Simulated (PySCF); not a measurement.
CH₄GaO₂ (charge +1)

Input file:

```
import pyscf.grad
from pyscf import gto, dft

molecule = gto.Mole()
molecule.atom = 'mol.xyz'
molecule.verbose = 3
molecule.charge = 1
molecule.max_memory = 3720
molecule.basis = 'def2-tzvpd'
molecule.build()

mf = dft.RKS(molecule, xc='pbe0')
mf = mf.density_fit(auxbasis='def2-universal-jkfit')
mf.conv_tol = 1e-09
mf.grids.level = 3
mf.max_cycle = 100
mf.kernel()
if not mf.converged:
    mf = mf.newton().run(mf.mo_coeff, mf.mo_occ)

e_final = mf.e_tot
print('E(%s) = %.9f' % ('PBE0', e_final))
grad = mf.Gradients().kernel()
dip = mf.dip_moment()
pop, q = mf.mulliken_pop()
```

Command:

```sh
OMP_NUM_THREADS=2 python calc.py
```

Geometry: PBE0-D3(BJ)/def2-SVP.

Method: PySCF 2.14.0, Gaussian-basis quantum chemistry of an isolated molecule with PySCF, energy and nuclear gradient, functional PBE0.

Q: What will maps of the electron density and electron localisation function show?

A: C–O (1.21 Å): the density is about 3.3 e/Å³ at the midpoint; the ELF peaks at about 0.85 between the atoms; a multiple bond.
Ga–O (2.18 Å): ρ is about 0.36 e/Å³ halfway; the ELF peaks at about 0.90 in the valence shell of O, 0.6 Å from its nucleus, and is about 0.20 at the midpoint.
O–H (0.97 Å): ρ is about 3.8 e/Å³ halfway; the ELF climbs to about 1 towards the hydrogen, as it does in any bond to H (a covalent bond by its length).
C–H (1.11 Å): ρ is about 2.1 e/Å³ halfway; the ELF climbs to about 1 towards the hydrogen; a covalent bond by its length.

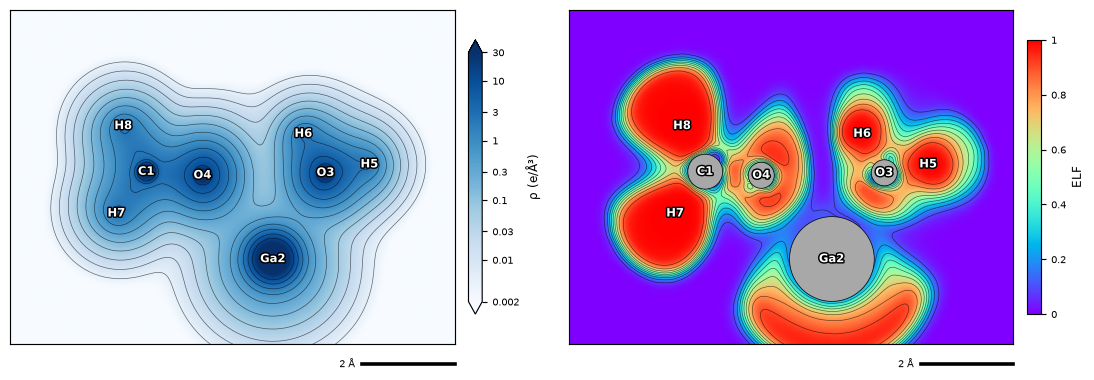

Computed electron density and electron localisation function on the molecular plane, in this order. Grey discs cover the atomic cores in the ELF map. 

The PySCF run behind this (8 atoms in its input) needed 14 s of wall time on 2 threads of Intel Xeon 6975P-C (Granite Rapids). The host was shared with other jobs.
